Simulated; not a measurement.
# The 1T-TiTe2 bilayer (AA) between two gates

Wanted: Fermi level and gate voltage of the 1T-TiTe2 bilayer (AA) as it is charged.

Program: an electronic-structure code. Level of theory: plane-wave DFT, PBE-D3(BJ), built-in PAW. Results are calculated unless marked as measured.

### 1. Starting point

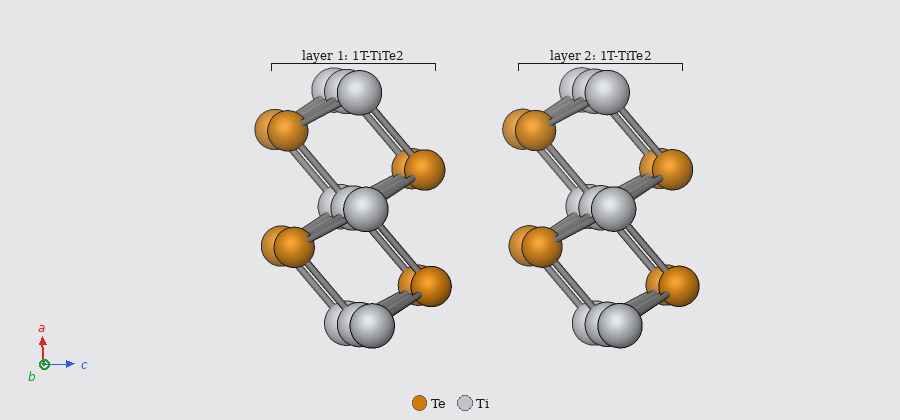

The cell as given, from the side, with the c axis across the page (tellurium orange, titanium light grey). 2×2×1 cells are drawn. Some periodic images of atoms are drawn too.

The cell holds 6 atoms: 4 Te and 2 Ti. Cell: a = 3.750 Å, b = 3.750 Å, c = 52.352 Å, α = 90.0°, β = 90.0°, γ = 120.0°. Regions: layer 1: 1T-TiTe2, 3 atoms (2 Te and 1 Ti); layer 2: 1T-TiTe2, 3 atoms (2 Te and 1 Ti). Vacuum lies along c.

### 2. Relaxing the slab

The starting cell is a guess, so the in-plane lattice and the atoms are relaxed first, with the slab cut off from its images along the normal.

input.yaml reads:

```yaml
crystal:
  lattice:
    - [3.75, 0.0, 0.0]
    - [-1.875, 3.2475952642, 0.0]
    - [0.0, 0.0, 52.3518433073]
  atoms:
    - { symbol: Te, position: [0.6666666667, 0.3333333333, 0.3982667788] }
    - { symbol: Ti, position: [0.0, 0.0, 0.433374632] }
    - { symbol: Te, position: [0.3333333333, 0.6666666667, 0.4684824851] }
    - { symbol: Te, position: [0.6666666667, 0.3333333333, 0.5315175149] }
    - { symbol: Ti, position: [0.0, 0.0, 0.566625368] }
    - { symbol: Te, position: [0.3333333333, 0.6666666667, 0.6017332212] }
  periodic: [true, true, false]
kpoints:
  mp_grid: { grid: [12, 12, 1] }
hamiltonian:
  xc: pbe
  dispersion: d3bj
scf:
  occupations: { method: fermi_dirac, width: 0.05 }
  convergence: { dr2_threshold: 1.0e-09 }
relax:
  f_tol: 0.004
  max_steps: 90
  cell: {}
output:
  write_potential: true
  write_density: true
  volumetric_format: npy
```

The run is started by

```sh
$ dft run input.yaml --threads 4 --pin off --max-ram 12288MiB --backend cpu --events-out ev --progress --plain --runs-dir out
```

Numbers of over 12 decimals in the logs are rounded to 6 here.

The program printed:

```text
Warning: relax.cell: scf.convergence.dr2_threshold = 1e-9 eV is looser than the 1.40680404295e-10 eV advised for a relaxation that steers and ends on the stress (1e-10 eV for each atom of the cell: 6, times the square of relax.cell.stress_2d_tol = 0.05 N/m over 20.7 Å (the atoms' height at the walk's start and 5 Å past either face), 2.421e-2 GPa, over a crystal's default 0.05). What an SCF threshold leaves in a stress goes as its square root, and in the free energy as the threshold itself, and one threshold admits the most on a small cell: [figures from the program's tests cut] Set scf.convergence.dr2_threshold to 1.40680404295e-10 eV or tighter. [rest of the remark cut]
Engine: dft, aarch64-unknown-linux-gnu
Pseudopotentials: kind: paw
Pseudopotential: Te, paw, valence charge 16, recommended cutoff 420 eV (normal), Te.paw
Pseudopotential: Ti, paw, valence charge 12, recommended cutoff 420 eV (normal), Ti.paw
Functional definition: PBE
  parameter kappa = 0.804
  parameter beta = 0.066725
  exchange = pbe_x(kappa = kappa, mu = beta*pi^2/3)
  correlation = pbe_c(beta = beta)
Crystal: 6 atoms, lattice volume = 637.566 Å³
Basis set: ecut = 420 eV, 12535 PW (Γ), exchange–correlation on 54×54×720 points (8 copies of the dense FFT grid, shifted against one another)
Bands: 53, of which v1, the nominal top of the filled ones, is band 44 counted from 1 (43 counted from 0)
Symmetry: 12 space group operations
Space group: P-3m1 (ITA 164), of the structure as read, at distance tolerance 8.6e-5 Å
k-points: 19 of 144
Non-local potential: Te, projectors of the file, l = 0: 2, l = 1: 2, l = 2: 2, l = 3: 2
Non-local potential: Ti, projectors of the file, l = 0: 3, l = 1: 2, l = 2: 3, l = 3: 1
PAW form: soft (Blöchl's): semilocal exchange-correlation on the pseudo side does not see the compensation charge
PAW one-centre angular grid: Te, 590 points (default); XC on 64 Gauss nodes
PAW one-centre angular grid: Ti, 590 points (default); XC on 64 Gauss nodes
Initial density: superposition of atomic densities (neutral atoms: chi_scale 0, normalization atom), corrected by the library's trained network
Initial wavefunctions: pseudopotential atomic-orbital guess
Functional: x = pbe(κ = 0.804, μ = 0.219515), c = pbe(β = 0.066725)
SCF iter   1: F=—  HF=-32925.613522 eV  |F-HF|=—  |Δ(HF+E_count)|=         —  Δρ=1.44e-3  dr2=4.18e-2  ethr=1.77e-3  ⟨swp⟩=14.5  Hψ=5534  notcnv=0
preconditioner: auto → LDOS  [metal: Δε(μ)=0.062 eV  Ē_g=5.879 eV  σ=0.050 eV  W_gap=0.30  n_scr=62 (ndim 8)  ℏωp=8.3 eV  f_vac=0.720  D(μ)=2.86/eV (n_scr^D=14)  β→1.0]
SCF iter   2: F=—  HF=-32925.610854 eV  |F-HF|=—  |Δ(HF+E_count)|=   2.67e-3  Δρ=1.34e-3  dr2=4.70e-2  ethr=4.75e-5  ⟨swp⟩=3.5  Hψ=2357  notcnv=0  defer=8
SCF iter   3: F=—  HF=-32925.607688 eV  |F-HF|=—  |Δ(HF+E_count)|=   3.17e-3  Δρ=3.50e-4  dr2=3.95e-3  ethr=4.75e-5  ⟨swp⟩=2.3  Hψ=1378  notcnv=0  defer=8
SCF iter   4: F=—  HF=-32925.607334 eV  |F-HF|=—  |Δ(HF+E_count)|=   3.54e-4  Δρ=8.78e-5  dr2=8.19e-5  ethr=4.49e-6  ⟨swp⟩=3.0  Hψ=1495  notcnv=0  defer=8
SCF iter   5: F=—  HF=-32925.607360 eV  |F-HF|=—  |Δ(HF+E_count)|=   2.52e-5  Δρ=1.95e-5  dr2=2.58e-6  ethr=9.31e-8  ⟨swp⟩=3.3  Hψ=1966  notcnv=0  defer=8
SCF iter   6: F=—  HF=-32925.607402 eV  |F-HF|=—  |Δ(HF+E_count)|=   4.22e-5  Δρ=8.55e-6  dr2=1.40e-6  ethr=2.93e-9  ⟨swp⟩=3.6  Hψ=2228  notcnv=0  defer=8
SCF iter   7: F=—  HF=-32925.607402 eV  |F-HF|=—  |Δ(HF+E_count)|=   6.74e-7  Δρ=2.64e-6  dr2=1.17e-7  ethr=1.59e-9  ⟨swp⟩=2.8  Hψ=1440  notcnv=0  defer=8
SCF iter   8: F=—  HF=-32925.607403 eV  |F-HF|=—  |Δ(HF+E_count)|=   1.34e-7  Δρ=9.95e-7  dr2=8.27e-9  ethr=1.33e-10  ⟨swp⟩=3.4  Hψ=2035  notcnv=0  defer=8
SCF iter   9: F=-32925.607403 eV  HF=-32925.607403 eV  |F-HF|=8.54e-9  |Δ(HF+E_count)|=   4.35e-8  Δρ=2.54e-7  dr2=5.34e-10  ethr=1.14e-12  ⟨swp⟩=12.4  Hψ=7129  notcnv=0
SCF 1 converged in 9 iterations: F = -32925.607403 eV  dr2 = 5.34e-10
  greatest PAW one-centre occupation: 0.999 electrons in one spin orbital (limit 2), on the Ti atom at site 4 (counted from 0), in its partial waves of l = 0
relax step   1: F+E_penalty+E_count = -32925.60740263 eV  Δ(F+E_penalty+E_count) = +0.000e0 eV  max|allowed force component| = 8.358e-1 eV/Å  Δτ_max = 0.0000 Å  P = -5.871 N/m  Ω = 637.566 Å³  fix = [c, alpha, beta]  reactions: c -0.000 N/m  (9 SCF iters, accepted)
Crystal: 6 atoms, lattice volume = 623.374 Å³
Basis set: ecut = 420 eV, 12235 PW (Γ), exchange–correlation on 54×54×720 points (8 copies of the dense FFT grid, shifted against one another)
Initial density: handed on by an earlier stage of this run
Initial wavefunctions: those handed on with the density
iter 1 solved again at ethr=9.14e-4 eV; its pass at ethr=3.10e-3 eV (dr2=8.05e-1 eV) is discarded
SCF iter   1: F=—  HF=-32925.809228 eV  |F-HF|=—  |Δ(HF+E_count)|=         —  Δρ=7.11e-3  dr2=8.03e-1  ethr=9.14e-4  ⟨swp⟩=2.1  Hψ=6545  notcnv=0
preconditioner: auto → LDOS  [metal: Δε(μ)=0.079 eV  Ē_g=6.077 eV  σ=0.050 eV  W_gap=0.34  n_scr=50 (ndim 8)  ℏωp=8.4 eV  f_vac=0.728  D(μ)=2.54/eV (n_scr^D=14)  β→1.0]
SCF iter   2: F=—  HF=-32925.852163 eV  |F-HF|=—  |Δ(HF+E_count)|=   4.29e-2  Δρ=7.77e-3  dr2=1.17e0  ethr=9.13e-4  ⟨swp⟩=4.1  Hψ=1918  notcnv=0  defer=1
SCF iter   3: F=—  HF=-32925.733450 eV  |F-HF|=—  |Δ(HF+E_count)|=   1.19e-1  Δρ=7.80e-4  dr2=3.41e-3  ethr=9.13e-4  ⟨swp⟩=3.3  Hψ=1709  notcnv=0  defer=11
SCF iter   4: F=—  HF=-32925.730185 eV  |F-HF|=—  |Δ(HF+E_count)|=   3.27e-3  Δρ=3.67e-4  dr2=3.21e-3  ethr=3.87e-6  ⟨swp⟩=4.2  Hψ=2566  notcnv=0  defer=15
SCF iter   5: F=—  HF=-32925.729530 eV  |F-HF|=—  |Δ(HF+E_count)|=   6.55e-4  Δρ=9.01e-5  dr2=2.55e-4  ethr=3.64e-6  ⟨swp⟩=3.8  Hψ=2156  notcnv=0  defer=15
SCF iter   6: F=—  HF=-32925.729519 eV  |F-HF|=—  |Δ(HF+E_count)|=   1.02e-5  Δρ=2.23e-5  dr2=1.49e-5  ethr=2.89e-7  ⟨swp⟩=2.9  Hψ=1443  notcnv=0  defer=15
SCF iter   7: F=—  HF=-32925.729517 eV  |F-HF|=—  |Δ(HF+E_count)|=   2.04e-6  Δρ=1.03e-5  dr2=4.47e-6  ethr=1.69e-8  ⟨swp⟩=3.1  Hψ=1993  notcnv=0  defer=15
SCF iter   8: F=—  HF=-32925.729553 eV  |F-HF|=—  |Δ(HF+E_count)|=   3.56e-5  Δρ=3.58e-6  dr2=2.34e-7  ethr=5.08e-9  ⟨swp⟩=2.8  Hψ=1380  notcnv=0  defer=15
SCF iter   9: F=—  HF=-32925.729553 eV  |F-HF|=—  |Δ(HF+E_count)|=   1.10e-7  Δρ=7.98e-7  dr2=8.20e-9  ethr=2.66e-10  ⟨swp⟩=3.6  Hψ=2027  notcnv=0  defer=15
SCF iter  10: F=-32925.729553 eV  HF=-32925.729553 eV  |F-HF|=2.98e-9  |Δ(HF+E_count)|=   7.87e-9  Δρ=2.54e-7  dr2=6.88e-10  ethr=1.14e-12  ⟨swp⟩=12.3  Hψ=7256  notcnv=0
SCF 2 converged in 10 iterations: F = -32925.729553 eV  dr2 = 6.88e-10
[...]
SCF iter   7: F=—  HF=-32925.868700 eV  |F-HF|=—  |Δ(HF+E_count)|=   3.59e-5  Δρ=4.52e-6  dr2=1.30e-7  ethr=2.75e-9  ⟨swp⟩=3.0  Hψ=1803  notcnv=0
SCF iter   8: F=—  HF=-32925.868700 eV  |F-HF|=—  |Δ(HF+E_count)|=   3.35e-7  Δρ=1.50e-6  dr2=2.50e-8  ethr=1.48e-10  ⟨swp⟩=3.2  Hψ=2130  notcnv=0
SCF iter   9: F=-32925.868700 eV  HF=-32925.868700 eV  |F-HF|=1.11e-8  |Δ(HF+E_count)|=   5.50e-8  Δρ=4.44e-7  dr2=8.44e-10  ethr=1.14e-12  ⟨swp⟩=10.8  Hψ=8376  notcnv=0
SCF 3 converged in 9 iterations: F = -32925.868700 eV  dr2 = 8.44e-10
relax step   3: F+E_penalty+E_count = -32925.86870021 eV  Δ(F+E_penalty+E_count) = -1.391e-1 eV  max|allowed force component| = 1.011e-1 eV/Å  Δτ_max = 0.1933 Å  P = -0.680 N/m  Ω = 617.000 Å³  energy of the carried Pulay correction = +7.435e-4 eV  fix = [c, alpha, beta]  reactions: c -0.000 N/m  (9 SCF iters, accepted)
[...]
relax step   4: F+E_penalty+E_count = -32925.86813130 eV  Δ(F+E_penalty+E_count) = +5.689e-4 eV  max|allowed force component| = 2.117e-1 eV/Å  Δτ_max = 0.1918 Å  P = +0.407 N/m  Ω = 612.790 Å³  energy of the carried Pulay correction = +8.987e-4 eV  fix = [c, alpha, beta]  (10 SCF iters, rejected (line search))
[...]
relax step   5: F+E_penalty+E_count = -32925.88199976 eV  Δ(F+E_penalty+E_count) = -1.330e-2 eV  max|allowed force component| = 4.270e-2 eV/Å  Δτ_max = 0.0849 Å  P = -0.006 N/m  Ω = 615.165 Å³  energy of the carried Pulay correction = +8.110e-4 eV  fix = [c, alpha, beta]  reactions: c -0.000 N/m  (9 SCF iters, accepted)
[...]
relax step   6: F+E_penalty+E_count = -32925.88314791 eV  Δ(F+E_penalty+E_count) = -1.148e-3 eV  max|allowed force component| = 8.182e-3 eV/Å  Δτ_max = 0.0263 Å  P = +0.013 N/m  Ω = 615.233 Å³  energy of the carried Pulay correction = +8.085e-4 eV  fix = [c, alpha, beta]  reactions: c +0.000 N/m  (8 SCF iters, accepted)
[...]
relax step   7: F+E_penalty+E_count = -32925.88316396 eV  Δ(F+E_penalty+E_count) = -1.605e-5 eV  max|allowed force component| = 1.738e-3 eV/Å  Δτ_max = 0.0044 Å  P = -0.004 N/m  Ω = 615.505 Å³  energy of the carried Pulay correction = +7.985e-4 eV  fix = [c, alpha, beta]  reactions: c -0.000 N/m  (7 SCF iters, accepted)
Basis set: ecut = 420 eV, 12019 PW (Γ), exchange–correlation on 50×50×720 points (8 copies of the dense FFT grid, shifted against one another)
Initial wavefunctions: pseudopotential atomic-orbital guess (no wavefunctions were taken with the density)
iter 1 solved again at ethr=1.28e-6 eV; its pass at ethr=3.10e-3 eV (dr2=1.13e-3 eV) is discarded
SCF iter   1: F=—  HF=-32925.882270 eV  |F-HF|=—  |Δ(HF+E_count)|=         —  Δρ=1.74e-5  dr2=2.74e-7  ethr=1.28e-6  ⟨swp⟩=5.0  Hψ=8825  notcnv=0
eigensolver tolerance schedule: the retry pair's looser diagonalisation over-reported the residual by 4108.50 of it (diagonalisation noise at an unbounded share of the residual, at the tolerance the schedule requests for it); recorded, not acted on — ethr = c·dr2/N_el stays at c = 1.0e-1
preconditioner: auto → LDOS  [metal: Δε(μ)=0.068 eV  Ē_g=6.208 eV  σ=0.050 eV  W_gap=0.33  n_scr=50 (ndim 8)  ℏωp=8.5 eV  f_vac=0.733  D(μ)=2.38/eV (n_scr^D=12)  β→1.0]
SCF iter   2: F=—  HF=-32925.882306 eV  |F-HF|=—  |Δ(HF+E_count)|=   3.59e-5  Δρ=5.06e-6  dr2=1.51e-7  ethr=3.11e-10  ⟨swp⟩=5.3  Hψ=3306  notcnv=0
SCF iter   3: F=—  HF=-32925.882306 eV  |F-HF|=—  |Δ(HF+E_count)|=   9.48e-8  Δρ=1.50e-6  dr2=4.53e-8  ethr=1.72e-10  ⟨swp⟩=3.0  Hψ=2012  notcnv=0
SCF iter   4: F=—  HF=-32925.882306 eV  |F-HF|=—  |Δ(HF+E_count)|=   1.12e-9  Δρ=7.38e-7  dr2=7.47e-9  ethr=5.15e-11  ⟨swp⟩=4.0  Hψ=2454  notcnv=0
SCF iter   5: F=-32925.882306 eV  HF=-32925.882306 eV  |F-HF|=3.36e-9  |Δ(HF+E_count)|=   6.85e-9  Δρ=1.44e-7  dr2=1.53e-10  ethr=1.14e-12  ⟨swp⟩=14.6  Hψ=8174  notcnv=0
SCF 8 converged in 5 iterations: F = -32925.882306 eV  dr2 = 1.53e-10
relax step   8: F+E_penalty+E_count = -32925.88230564 eV  Δ(F+E_penalty+E_count) = +8.583e-4 eV  max|allowed force component| = 1.732e-3 eV/Å  Δτ_max = 0.0000 Å  P = -0.001 N/m  Ω = 615.505 Å³  fix = [c, alpha, beta]  reactions: c -0.000 N/m  stress off target by 1.34e-3 N/m on what of the cell is left free  SCF on the basis re-selected at this cell (its energy is not comparable with the rows above)  (5 SCF iters)
basis re-selected at this cell: Δ(F+E_penalty+E_count) = +8.583e-4 eV, ΔP = +0.003 N/m vs the last step (what re-selecting the basis moved, of the pressure what is left beyond the Pulay correction that the steps carried, after the strain that the cell walked since its last selection, with what the two solves' SCF thresholds leave and, on support functions, any second-order correction that the steps lacked; it is no measure of the basis error at this ecutwfc). The dense FFT grid was sized anew with the basis: this SCF ran on 25×25×360 points, the steps before it on 27×27×360, so part of this shift can come from that change (see relax.cell in the input reference). [rest of the remark cut]
SCF converged after 5 iterations
Free energy (F): -32925.882306 eV
Harris-Foulkes:  -32925.882306 eV  (|F-HF|=3.36e-9)
Internal energy: -32925.861993 eV  (E = F + TS)
E sigma→0 (E₀):  -32925.872149 eV
Entropy (-TS):   -0.020313 eV (-3.385 meV/atom)
Fermi energy:    -4.821215 eV
--- Per-component energies (eV) ---
  E_band       = -2663.007646
  E_kinetic    = 1268.746314
  E_local      = -539697.144291  (includes V_loc(G=0)·N_el)
  E_nonlocal   = -1223.833337
  E_hartree    = 269757.379634
  E_xc         = -693.961770
  E_vxc        = -663.004041  (∫ρ·V_xc dr)
  E_paw        = -20745.296964  (= ΣΔE_a)
  E_vpaw       = -1862.528398  (= ΣTr[D̂ρ^β])
  E_aug_tail   = -0.000491  (compensation charges beyond the density's cutoff)
  E_ewald      = 258410.867018
  E_disp       = -2.618107  (pairwise vdW)
  E_smearing   = -0.020313  (= −TS)
  E_closure    = -0.000000  (closes the sum)
  Σ components = -32925.882306   (vs F -32925.882306, Δ=0.00e0)
--- Forces (eV/Å), atoms counted from 1 ---
  atom   1  Te     0.00000000     0.00000000     0.00075024
  atom   2  Ti     0.00000000    -0.00000000    -0.00173165
  atom   3  Te     0.00000000    -0.00000000     0.00169452
  atom   4  Te     0.00000000     0.00000000    -0.00169452
  atom   5  Ti     0.00000000     0.00000000     0.00173165
  atom   6  Te     0.00000000    -0.00000000    -0.00075024
  max |Σ_I F_I| component: 4.34e-18 eV/Å
--- 2D stress c σ (N/m, compression-positive) ---
       -0.001339      -0.000000      -0.000000
       -0.000000      -0.001339      -0.000000
       -0.000000      -0.000000      -0.000000
  P = ½ c Tr σ = -0.0013 N/m
--- Band table (eV; the first three rows and the last of 19) ---
  k-point 0: bands = [... 40 lower, -4.4658, -4.3419, -4.3419, -4.3356, -4.3356, -3.8146, -3.6722, -3.6722, ... 5 higher]
  k-point 1: bands = [... 40 lower, -4.8939, -4.7828, -4.6061, -4.5438, -4.4419, -4.1493, -3.5909, -3.5048, ... 5 higher]
  k-point 2: bands = [... 40 lower, -5.9082, -5.3075, -5.0179, -4.9009, -4.5299, -4.3126, -3.6262, -3.3611, ... 5 higher]
  k-point 18: bands = [... 40 lower, -7.0317, -7.0317, -6.6976, -6.6976, -3.6898, -3.6898, -3.6256, -3.6203, ... 5 higher]
  the weakly bound empty levels are not read free of the cell's end (no_gap_told)
--- Relaxed structure (7 steps of the walk, 6 accepted, 1 SCFs on fresh bases) ---
  F+E_penalty+E_count = -32925.88230564 eV   max|allowed force component| = 1.732e-3 eV/Å   (the final SCF, on the basis selected at the relaxed cell)
  cell:  # Å, volume = 615.5049 Å³
    - [3.684550, 0.0, 0]
    - [-1.842275, 3.190914, 0]
    - [0, 0, 52.3518433073]
  atoms:
    - { symbol: Te, position: [0.666667, 0.333333, 0.404713] }
    - { symbol: Ti, position: [9.111649856559605e-18, 0, 0.438466] }
    - { symbol: Te, position: [0.333333, 0.666667, 0.471593] }
    - { symbol: Te, position: [0.666667, 0.333333, 0.528407] }
    - { symbol: Ti, position: [-9.111649856559607e-18, 0, 0.561534] }
    - { symbol: Te, position: [0.333333, 0.666667, 0.595287] }
```

Run time: 84 s. Hardware: 4 threads of Arm Neoverse V1, shared host; peak memory 1.4 GiB; 5.5 min of CPU time.

Step by step:

```
step  energy less that of the first step (eV)  largest force component (eV/Å)  volume (Å³)
   1                                   0.0000                          0.8358       637.57
   2                                  -0.1221                          0.7734       623.37
   3                                  -0.2613                          0.1011       617.00
   4                                  -0.2607                          0.2117       612.79
   5                                  -0.2746                          0.0427       615.17
   6                                  -0.2757                          0.0082       615.23
   7                                  -0.2758                          0.0017       615.50
  8*                                  -0.2749                          0.0017       615.50
```

Relaxation steps marked * repeat the geometry before them on a plane-wave basis chosen anew for their cell, so energy and pressure can jump there. Relaxation step 4 was tried and not accepted.

The run keeps the 12 symmetry operations that it works with, so distortions that break them were not tested.

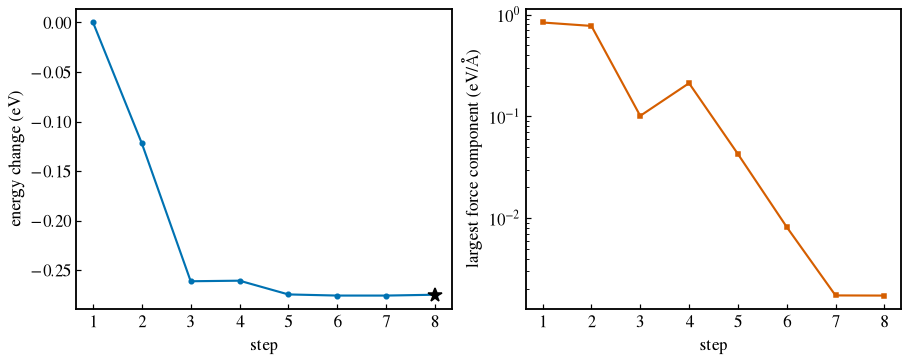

Energy and largest force along the relaxation. Stars mark steps on a basis chosen anew.

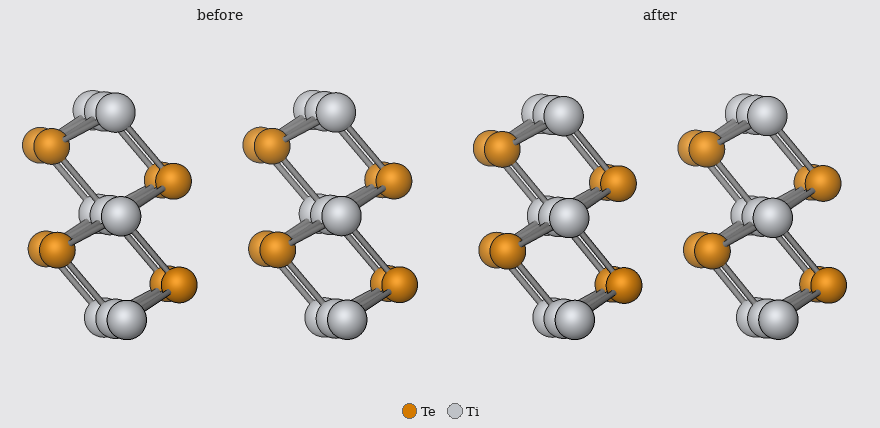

Before and after, at one scale.

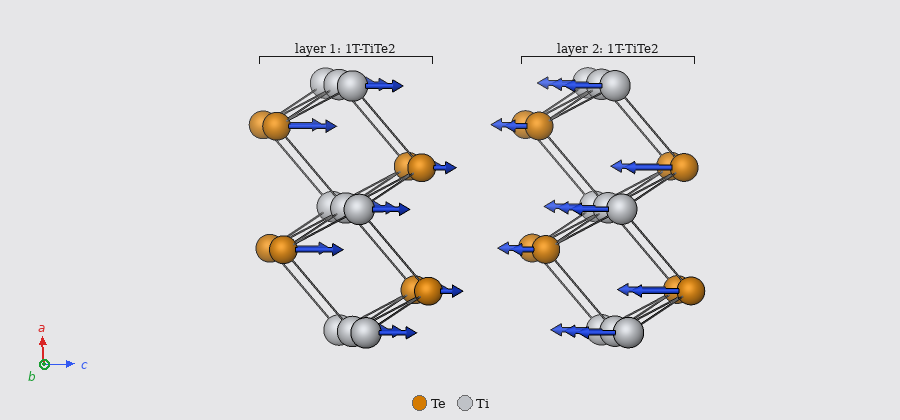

Displacements in the relaxation, exaggerated, measured against the changing cell; the longest in the cell stands for 0.34 Å. 2×2×1 cells are drawn. Some periodic images of atoms are drawn too.

```csv
cell as run,before,after,change
a (Å),3.750,3.685,-1.7 %
b (Å),3.750,3.685,-1.7 %
```

The atoms that moved most (Å, along periodic axes as changes of fractional coordinates times the final cell, across vacuum about the mean position):

```
atom     dx     dy      dz  length
 Te6  0.000  0.000  -0.337   0.337
 Te1  0.000  0.000   0.337   0.337
 Ti5  0.000  0.000  -0.267   0.267
 Ti2  0.000  0.000   0.267   0.267
 Te3  0.000  0.000   0.163   0.163
 Te4  0.000  0.000  -0.163   0.163
```

Final coordinates:

```xyz
6
Lattice="3.6846 0.0000 0.0000 -1.8423 3.1909 0.0000 0.0000 0.0000 52.3518" Properties=species:S:1:pos:R:3
Te    1.8423    1.0636   21.1875
Ti    0.0000    0.0000   22.9545
Te    0.0000    2.1273   24.6888
Te    1.8423    1.0636   27.6631
Ti    0.0000    0.0000   29.3974
Te    0.0000    2.1273   31.1644
```

Numbers from this step:

```
energy at zero smearing : -32925.8721 eV
```

The lattice constant a goes from 3.750 to 3.685 Å.

(Part 1 of 3 ends here.)

[Logs are printed without paths, hosts, clocks, repeated set-up lines and the standing remarks that a program may print on its own settings, such as how far it seeks lower states.]

[Hosts, paths, dates, database ids (printed as entryN), source tags and the programs' standing remarks are cut or masked in the printed files.]

[Maps of the electrostatic potential energy from the program leave out the sawtooth potential of an applied field or a dipole correction, so their vacuum need not be flat; planar profiles and work functions include it.]
